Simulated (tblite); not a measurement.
**C2H3BrSi (SMILES C#C[SiH2]Br): GFN2-xTB**

What is the vertical ionisation energy of C2H3BrSi at GFN2-xTB? The job is set up through an ASE script.

The results are computed with tblite 0.8.0.

15 further runs of the same task are left out: 15 set aside as unsound or not needed.

### 1 The system as given

C2H3BrSi has 7 atoms, charge 0, and is taken as a singlet. SMILES: `C#C[SiH2]Br`. The coordinates come from a GFN2-xTB relaxation.

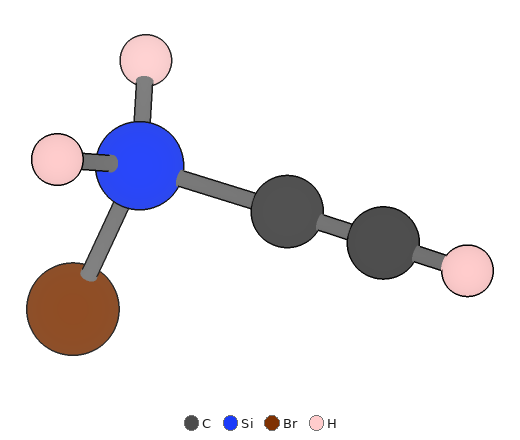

The structure, seen from a chosen angle (carbon dark grey, silicon blue, bromine brown, hydrogen pink).

### 2 Energy and forces at GFN2-xTB

File input.xyz:

```xyz
7

C     -1.203930    -1.442990    -0.701750
C     -0.439460    -0.646570    -0.226490
Si     0.718310     0.595370     0.488210
Br     0.227170     2.549060    -0.470490
H     -1.874380    -2.136220    -1.122070
H      0.476550     0.776740     1.911870
H      2.095740     0.304610     0.120720
```

File script.py:

```python
import json
import numpy as np
from ase.io import read
from tblite.ase import TBLite
from ase.units import Hartree
from ase.units import Debye

molecule = read("input.xyz")
start = molecule.get_positions()

molecule.calc = TBLite(method="GFN2-xTB", accuracy=0.1, spin_polarization=1.0)
print(f"Potential energy: {molecule.get_potential_energy() / Hartree:.6f} Eh")
print(f"Dipole: {np.linalg.norm(molecule.get_dipole_moment()) / Debye:.4f} D")
print("Charges:", np.round(molecule.get_charges(), 4))
print("Forces (eV/angstrom):")
for a, F in zip(molecule, molecule.get_forces()):
    print(f"{a.symbol:<2} {F[0]:11.6f} {F[1]:11.6f} {F[2]:11.6f}")
json.dump(dict(energy=molecule.get_potential_energy(), forces=molecule.get_forces().tolist(), dipole=molecule.get_dipole_moment().tolist(), charges=molecule.get_charges().tolist(),
               symbols=molecule.get_chemical_symbols(), start=start.tolist(), final=molecule.positions.tolist()), open("results.json", "w"))
```

Launch:

```sh
$ python script.py
```

What it wrote:

```text
------------------------------------------------------------
  cycle        total energy    energy error   density error
------------------------------------------------------------
      1     -11.39330840940  -1.1570238E+01   2.8655614E-01
      2     -11.56123663079  -1.6792822E-01   1.2561368E-01
      3     -11.57072799972  -9.4913689E-03   8.6295735E-02
      4     -11.54165518029   2.9072819E-02   6.0865535E-02
      5     -11.59001311458  -4.8357934E-02   2.3202873E-02
      6     -11.58848373952   1.5293751E-03   2.0673080E-02
      7     -11.58956934414  -1.0856046E-03   1.7706467E-02
      8     -11.59120320928  -1.6338651E-03   1.0859714E-02
      9     -11.59172746071  -5.2425144E-04   9.1306724E-03
     10     -11.59215368434  -4.2622363E-04   9.3207113E-04
     11     -11.59215303904   6.4530822E-07   5.6326217E-04
     12     -11.59215385823  -8.1919798E-07   3.5916390E-04
     13     -11.59215457063  -7.1239089E-07   7.2325106E-05
     14     -11.59215458594  -1.5314967E-08   2.4248138E-05
     15     -11.59215458478   1.1611245E-09   1.9111667E-05
     16     -11.59215458682  -2.0427979E-09   2.0276755E-06
     17     -11.59215458685  -3.2319036E-11   9.8221393E-07
------------------------------------------------------------

 total:                                   0.087 sec
Potential energy: -11.592155 Eh
Dipole: 5.1879 D
Charges: [-0.0639 -0.1177  0.512  -0.2424  0.083  -0.0857 -0.0854]
Forces (eV/angstrom):
C    -0.013544    0.007982   -0.018517
C     0.017819    0.001539    0.014299
Si   -0.008449    0.002758    0.005459
Br    0.001526   -0.006938    0.002377
H    -0.000639   -0.009077    0.003699
H     0.004040    0.002351   -0.006656
H    -0.000752    0.001386   -0.000662
```

It took 2.6 s on 1 thread of Intel Xeon at 2.50GHz (Skylake/Cascade Lake), shared host; peak memory 0.086 GiB.

### 3 The doublet cation, same level

File start.xyz:

```xyz
7

C     -1.203930    -1.442990    -0.701750
C     -0.439460    -0.646570    -0.226490
Si     0.718310     0.595370     0.488210
Br     0.227170     2.549060    -0.470490
H     -1.874380    -2.136220    -1.122070
H      0.476550     0.776740     1.911870
H      2.095740     0.304610     0.120720
```

File script.py:

```python
# GFN2-xTB energy and gradient with ASE
import json
import numpy as np
from ase.io import read
from tblite.ase import TBLite
from ase.units import kcal, mol as mol_
from ase.units import Debye

mol = read("start.xyz")
start = mol.get_positions()

mol.calc = TBLite(
    method="GFN2-xTB",
    charge=1,
    multiplicity=2,
    accuracy=0.1,
    spin_polarization=1.0,
    verbosity=0,
)
print(f"Potential energy: {mol.get_potential_energy() / (kcal / mol_):.6f} kcal/mol")
print(f"Dipole: {np.linalg.norm(mol.get_dipole_moment()) / Debye:.4f} D")
for a, q in zip(mol, mol.get_charges()):
    print(f"{a.symbol}{a.index + 1} {q:+.4f}")
print("Forces (eV/angstrom):")
for a, F in zip(mol, mol.get_forces()):
    print(f"{a.symbol:<2} {F[0]:11.6f} {F[1]:11.6f} {F[2]:11.6f}")
json.dump(dict(energy=mol.get_potential_energy(), forces=mol.get_forces().tolist(), dipole=mol.get_dipole_moment().tolist(), charges=mol.get_charges().tolist(),
               symbols=mol.get_chemical_symbols(), start=start.tolist(), final=mol.positions.tolist()), open("results.json", "w"))
```

Launch:

```sh
$ python script.py
```

What it wrote:

```text
Potential energy: -6942.552562 kcal/mol
Dipole: 2.5552 D
C1 +0.0258
C2 -0.0493
Si3 +0.5615
Br4 +0.0912
H5 +0.1840
H6 +0.0936
H7 +0.0932
Forces (eV/angstrom):
C    -0.525713   -0.507449   -0.340456
C     0.642541    0.715425    0.390790
Si   -0.024351   -1.074066    0.263589
Br   -0.193900    0.936454   -0.421499
H    -0.149644   -0.203522   -0.080268
H    -0.024713    0.110809    0.258879
H     0.275779    0.022347   -0.071036
```

Wall time 3.6 s (1 thread of Intel Xeon at 2.50GHz (Skylake/Cascade Lake), shared host); peak memory 0.087 GiB.

### 4 What came out

Level: GFN2-xTB.

| quantity | value |
| --- | --- |
| singlet C2H3BrSi: total energy | -11.59215 Eh |
| singlet C2H3BrSi: dipole moment | 5.19 D |
| singlet C2H3BrSi: largest force on an atom | 0.024 eV/Å |
| doublet cation: total energy | -11.06366 Eh |
| doublet cation: largest force on an atom | 1.106 eV/Å |
| vertical ionisation energy (to the doublet cation) | 14.381 eV |

**Reading.** The vertical ionisation energy comes to 14.38 eV (1388 kJ/mol). xTB total energies overstate such differences by several eV unless an empirical shift is taken off; none is applied here. Mulliken charges (doublet cation) run from -0.05 on C2 to +0.56 on Si3.
